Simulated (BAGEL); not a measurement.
# GeSiH4O2 (SMILES [OH][Ge][O][SiH3]): a chain of runs

Wanted: the energy (HF/def2-SVP), then a single-point energy (NEVPT2(2,2)/def2-SVP) of GeSiH4O2. 

The results are computed with BAGEL 1.2.2.

1 further run of the same task is left out (set aside as unsound or not needed).

### 1 The structure to begin with

GeSiH4O2 has 8 atoms, charge 0, and is taken as a singlet. As SMILES, `[OH][Ge][O][SiH3]`. The O3–Si4 distance was set to 2.624 Å, away from the relaxed value. At this shape a bond of the SMILES string is far longer than usual.

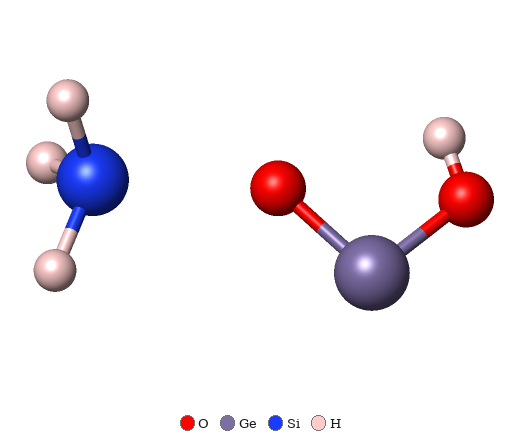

The structure, seen from a chosen angle (oxygen red, germanium purple, silicon blue, hydrogen pink).

### 2 The energy at HF/def2-SVP (density fitting with svp-jkfit) (run 1)

Input file input.json:

```json
{ "bagel" : [

{
  "title" : "molecule",
  "basis" : "svp",
  "df_basis" : "svp-jkfit",
  "angstrom" : false,
  "geometry" : [
    { "atom" : "O", "xyz" : [  3.57108538,  6.35491274,  0.38183806 ] },
    { "atom" : "Ge", "xyz" : [  3.97510882,  3.32624868, -0.99936276 ] },
    { "atom" : "O", "xyz" : [  1.06568648,  1.99890505,  0.15790551 ] },
    { "atom" : "Si", "xyz" : [ -1.35134315, -2.32266238, -0.10695850 ] },
    { "atom" : "H", "xyz" : [  2.01602975,  6.49097302,  1.32122092 ] },
    { "atom" : "H", "xyz" : [ -3.86637965, -1.92374119, -1.28973808 ] },
    { "atom" : "H", "xyz" : [  0.09184069, -4.18517645, -1.64916399 ] },
    { "atom" : "H", "xyz" : [ -1.70226529, -3.36522428,  2.47610814 ] }
  ]
},
{
  "title" : "hf"
},
{
  "title" : "print",
  "file" : "orbitals.molden",
  "orbitals" : true
}

]}
```

Started as:

```sh
$ BAGEL_NUM_THREADS=1 BAGEL input.json > input.out
```

The program printed:

```text
* using 1 threads per process

  ===============================================================
  ===============================================================

  *** Geometry ***

  { "atom" : "O", "xyz" : [      3.571085,      6.354913,      0.381838 ] },
  { "atom" : "Ge", "xyz" : [      3.975109,      3.326249,     -0.999363 ] },
  { "atom" : "O", "xyz" : [      1.065686,      1.998905,      0.157906 ] },
  { "atom" : "Si", "xyz" : [     -1.351343,     -2.322662,     -0.106958 ] },
  { "atom" : "H", "xyz" : [      2.016030,      6.490973,      1.321221 ] },
  { "atom" : "H", "xyz" : [     -3.866380,     -1.923741,     -1.289738 ] },
  { "atom" : "H", "xyz" : [      0.091841,     -4.185176,     -1.649164 ] },
  { "atom" : "H", "xyz" : [     -1.702265,     -3.365224,      2.476108 ] },

  Number of auxiliary basis functions:      620

  Since a DF basis is specified, we compute 2- and 3-index integrals:
    o Being stored without compression. Storage requirement is 0.048 GB

  Number of basis functions:       98
  Number of electrons      :       66

    * METHOD: MOLECULE                             0.45

  *** RHF ***

  === Nuclear Repulsion ===
   302.5744832523

      * DIIS with orbital gradients will be used.

  === RHF iteration (svp) ===
      0      -2515.34822960          0.02290518           0.21
      1      -2515.21379232          0.02848441           0.20
      2      -2515.78848545          0.00374266           0.20
      3      -2515.79792156          0.00150683           0.20
      4      -2515.80009213          0.00025512           0.20
      5      -2515.80022090          0.00008508           0.20
      6      -2515.80023984          0.00004119           0.20
      7      -2515.80024446          0.00001601           0.20
      8      -2515.80024513          0.00000700           0.20
      9      -2515.80024522          0.00000288           0.20
     10      -2515.80024524          0.00000115           0.20
     11      -2515.80024524          0.00000061           0.20
     12      -2515.80024524          0.00000030           0.20
     13      -2515.80024524          0.00000012           0.20
     14      -2515.80024524          0.00000007           0.20
     15      -2515.80024524          0.00000005           0.20
     16      -2515.80024524          0.00000002           0.20
     17      -2515.80024524          0.00000001           0.20
     18      -2515.80024524          0.00000001           0.19
    * SCF iteration converged.

    * Permanent dipole moment:
           (    1.422799,     2.208075,     0.027820) a.u.

    * METHOD: HF                                   4.15

    * METHOD: PRINT                                0.02

  ===============================================================
```

Wall time 4.8 s (1 thread of Arm Neoverse V1, shared host); peak memory 0.19 GiB.

### 3 A single-point energy at NEVPT2(2,2)/def2-SVP (density fitting with svp-jkfit) (run 2)

Input file nevpt2.json:

```json
{ "bagel": [

{
  "title": "molecule",
  "basis": "svp",
  "df_basis": "svp-jkfit",
  "angstrom": false,
  "geometry": [
    { "atom": "O", "xyz": [  3.57108538,  6.35491274,  0.38183806 ] },
    { "atom": "Ge", "xyz": [  3.97510882,  3.32624868, -0.99936276 ] },
    { "atom": "O", "xyz": [  1.06568648,  1.99890505,  0.15790551 ] },
    { "atom": "Si", "xyz": [ -1.35134315, -2.32266238, -0.10695850 ] },
    { "atom": "H", "xyz": [  2.01602975,  6.49097302,  1.32122092 ] },
    { "atom": "H", "xyz": [ -3.86637965, -1.92374119, -1.28973808 ] },
    { "atom": "H", "xyz": [  0.09184069, -4.18517645, -1.64916399 ] },
    { "atom": "H", "xyz": [ -1.70226529, -3.36522428,  2.47610814 ] }
  ]
},
{ "title": "hf" },
{ "title": "casscf", "nstate": 1, "nact": 2, "nclosed": 32, "active": [32, 34], "maxiter": 200, "natocc": true },
{ "title": "nevpt2", "nstate": 1, "nact": 2, "nclosed": 32, "active": [32, 34], "maxiter": 200, "natocc": true, "ncore": 16 },
{ "title": "print", "file": "orbitals.molden", "orbitals": true }

]}
```

Started as:

```sh
$ BAGEL_NUM_THREADS=1 BAGEL nevpt2.json > nevpt2.out
```

The program printed:

```text
* using 1 threads per process

  ===============================================================
  ===============================================================

  *** Geometry ***

  { "atom" : "O", "xyz" : [      3.571085,      6.354913,      0.381838 ] },
  { "atom" : "Ge", "xyz" : [      3.975109,      3.326249,     -0.999363 ] },
  { "atom" : "O", "xyz" : [      1.065686,      1.998905,      0.157906 ] },
  { "atom" : "Si", "xyz" : [     -1.351343,     -2.322662,     -0.106958 ] },
  { "atom" : "H", "xyz" : [      2.016030,      6.490973,      1.321221 ] },
  { "atom" : "H", "xyz" : [     -3.866380,     -1.923741,     -1.289738 ] },
  { "atom" : "H", "xyz" : [      0.091841,     -4.185176,     -1.649164 ] },
  { "atom" : "H", "xyz" : [     -1.702265,     -3.365224,      2.476108 ] },

  Number of auxiliary basis functions:      620

  Since a DF basis is specified, we compute 2- and 3-index integrals:
    o Being stored without compression. Storage requirement is 0.048 GB

  Number of basis functions:       98
  Number of electrons      :       66

    * METHOD: MOLECULE                             0.44

  *** RHF ***

  === Nuclear Repulsion ===
   302.5744832523

      * DIIS with orbital gradients will be used.

  === RHF iteration (svp) ===
      0      -2515.34822960          0.02290518           0.20
      1      -2515.21379232          0.02848441           0.20
      2      -2515.78848545          0.00374266           0.20
      3      -2515.79792156          0.00150683           0.20
      4      -2515.80009213          0.00025512           0.20
      5      -2515.80022090          0.00008508           0.20
      6      -2515.80023984          0.00004119           0.20
      7      -2515.80024446          0.00001601           0.20
      8      -2515.80024513          0.00000700           0.20
      9      -2515.80024522          0.00000288           0.20
     10      -2515.80024524          0.00000115           0.20
     11      -2515.80024524          0.00000061           0.20
     12      -2515.80024524          0.00000030           0.20
     13      -2515.80024524          0.00000012           0.20
     14      -2515.80024524          0.00000007           0.20
     15      -2515.80024524          0.00000005           0.20
     16      -2515.80024524          0.00000002           0.20
     17      -2515.80024524          0.00000001           0.20
     18      -2515.80024524          0.00000001           0.20
    * SCF iteration converged.

    * Permanent dipole moment:
           (    1.422799,     2.208075,     0.027820) a.u.

    * METHOD: HF                                   4.19

  ---------------------------
      CASSCF calculation
  ---------------------------

    ==== Active orbitals : =====
         Orbital 32
         Orbital 34
    ============================

    * nstate   :      1
    * nclosed  :     32
    * nact     :      2
    * nvirt    :     64
  === CASSCF iteration (svp) ===

    * Using the second-order algorithm

      0  0     -2515.81022275     2.68e-03      0.05

      1  0     -2515.82691761     2.97e-03      1.03

      2  0     -2515.83764588     1.21e-03      1.22

      3  0     -2515.83959851     1.24e-03      1.18

      4  0     -2515.84038236     9.09e-04      1.17

      5  0     -2515.84073915     6.13e-04      1.20

      6  0     -2515.84089550     4.01e-04      1.18

      7  0     -2515.84096191     2.59e-04      1.19

      8  0     -2515.84098953     1.66e-04      1.17

      9  0     -2515.84100087     1.06e-04      1.22

     10  0     -2515.84100549     6.74e-05      1.16

     11  0     -2515.84100736     4.28e-05      1.19

     12  0     -2515.84100811     2.71e-05      1.17

     13  0     -2515.84100841     1.72e-05      1.19

     14  0     -2515.84100854     1.09e-05      1.17

     15  0     -2515.84100859     6.91e-06      1.20

     16  0     -2515.84100860     4.38e-06      1.17

     17  0     -2515.84100861     2.77e-06      1.19

     18  0     -2515.84100862     1.75e-06      1.17

     19  0     -2515.84100862     1.11e-06      1.19

     20  0     -2515.84100862     7.04e-07      1.11

     21  0     -2515.84100862     4.46e-07      1.13

     22  0     -2515.84100862     2.82e-07      1.11

     23  0     -2515.84100862     1.79e-07      1.08

     24  0     -2515.84100862     1.13e-07      1.08

     25  0     -2515.84100862     7.16e-08      1.03

     26  0     -2515.84100862     4.54e-08      1.00

     27  0     -2515.84100862     2.87e-08      1.02

     28  0     -2515.84100862     1.82e-08      0.94

     29  0     -2515.84100862     1.15e-08      0.97

     30  0     -2515.84100862     7.29e-09      0.95

    * Second-order optimization converged. *

     guess   0:   closed 1.                   open ..

  === FCI iteration ===

      0  0     -2515.78962866     8.77e-02      0.00
      1  0     -2515.83582547     2.27e-02      0.00
      2  0 *   -2515.84100862     5.13e-16      0.00

     * ci vector, state   0, <S^2> = 0.0000
       2.     0.9581878462
       .2    -0.2861399158

    * METHOD: CASSCF                              34.27

    * freezing 16 orbitals

  === DF-NEVPT2 calculation ===

    * 3-index integral transformation done
    * assembly done

      NEVPT2 correlation energy:   -0.6619151160      0.31

          (+0)     -0.5583036011
          (+0)'    -0.0372251694
          (+1)     -0.0134412812
          (+1)'    -0.0000000000
          (+2)     -0.0006543544
          (-1)     -0.0495234807
          (-1)'     0.0000000000
          (-2)     -0.0027672293

      NEVPT2 total energy:       -2516.5029237340

    * METHOD: NEVPT2                               0.64

    * METHOD: PRINT                                0.02

  ===============================================================
```

Run time: 40 s. Hardware: 1 thread of Arm Neoverse V1, shared host; peak memory 0.2 GiB.

### 4 What came out

| quantity | value |
| --- | --- |
| run 1, HF/def2-SVP: total energy | -2515.80025 Eh |
| run 1, HF/def2-SVP: dipole moment | 6.68 D |
| run 1, HF/def2-SVP: HOMO energy | -8.95 eV |
| run 1, HF/def2-SVP: LUMO energy | 0.15 eV |
| run 1, HF/def2-SVP: HOMO–LUMO gap | 9.11 eV |
| run 2, NEVPT2(2,2)/def2-SVP: total energy | -2516.50292 Eh |

**Reading.** One bond (run 1, HF/def2-SVP) is far stretched, which a spin-restricted single reference describes badly; a broken-symmetry solution may lie lower.
